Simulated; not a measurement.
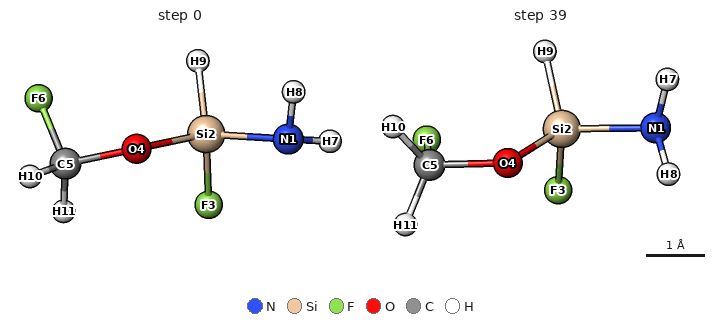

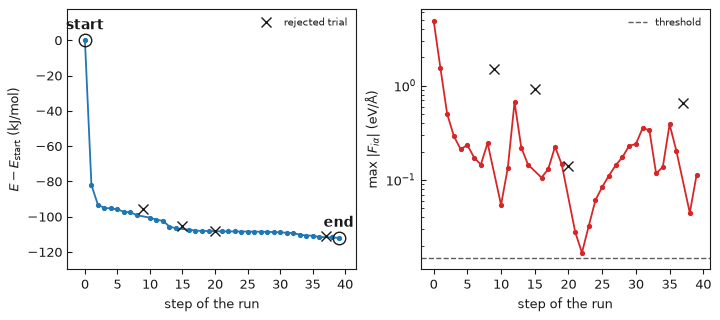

First and last geometry of a relaxation of CH5F2NOSi, with the history of the run. The picture is a ball-and-stick view, seen from a free direction.

The run was meant to prepare an end point of a later path (torsion) calculation, from a guessed geometry; whether the relaxed structure still is that end point isn't judged here.

All numbers below come from an electronic-structure code, RKS PBE0-D4/STO-3G.

Input
```yaml
crystal:
  periodic: [false, false, false]
  atoms:
    - { symbol: "N", position_ang: [-2.1316, 0.0693, 0.2368] }
    - { symbol: Si, position_ang: [-0.533, 0.3521, 0.4842] }
    - { symbol: F, position_ang: [0.11107, 0.01747, -0.91716] }
    - { symbol: O, position_ang: [-0.33728, 1.99537, 0.77679] }
    - { symbol: C, position_ang: [0.88624, 2.54041, 0.73011] }
    - { symbol: F, position_ang: [1.59907, 2.01939, 1.79072] }
    - { symbol: H, position_ang: [-2.2646, -0.8322, -0.1145] }
    - { symbol: H, position_ang: [-2.5985, 0.1534, 1.1245] }
    - { symbol: H, position_ang: [0.03645, -0.53124, 1.56182] }
    - { symbol: H, position_ang: [0.82885, 3.58726, 0.84667] }
    - { symbol: H, position_ang: [1.42311, 2.29342, -0.21807] }
basis:
  gaussian: { orbitals: STO-3G }
hamiltonian:
  xc: pbe0
  dispersion: d4
relax:
  f_tol: 0.015
  max_steps: 40
```

Run as
```bash
dft run input.yaml --threads 1 --pin off --max-ram 2048MiB --backend cpu --events-out ev --progress --plain --runs-dir out
```

Read the history and describe the run.

Answer. The relaxation stopped without meeting its thresholds, so the last structure isn't shown to be converged. It used up its limit of 40 steps. H8 moves most after the best rigid fit: 1.49 Å. Largest moves by element: H 1.49 Å, F 1.12 Å, N 0.41 Å, O 0.32 Å, Si 0.19 Å, C 0.08 Å. Near-neighbour distances that change, for instance: Si2–F6 3.005 → 2.417 Å, N1–Si2 1.642 → 1.749 Å, O4–C5 1.340 → 1.434 Å, C5–H10 1.055 → 1.128 Å. Among the angles between lasting bonds that change: Si2–O4–C5 119.9° → 108.4°, N1–Si2–H9 112.0° → 106.2°, Si2–N1–H8 107.7° → 113.2°. Among other motions, groups turn about N1–Si2 by about 110°, O4–C5 by about 70°. The energy falls by 111.9 kJ/mol in 35 accepted moves (39 points after the start). The largest force component goes from 4.9 to 0.11 eV/Å. The line search rejected the trial steps at points 9, 15, 20, 37 of the run, counted from 0. The run took 4 min on 1 thread of AMD EPYC (Zen 3), on a shared host, peak memory 0.18 GiB.

Limits of the set-up: STO-3G is a minimal basis, so the numbers are rough.
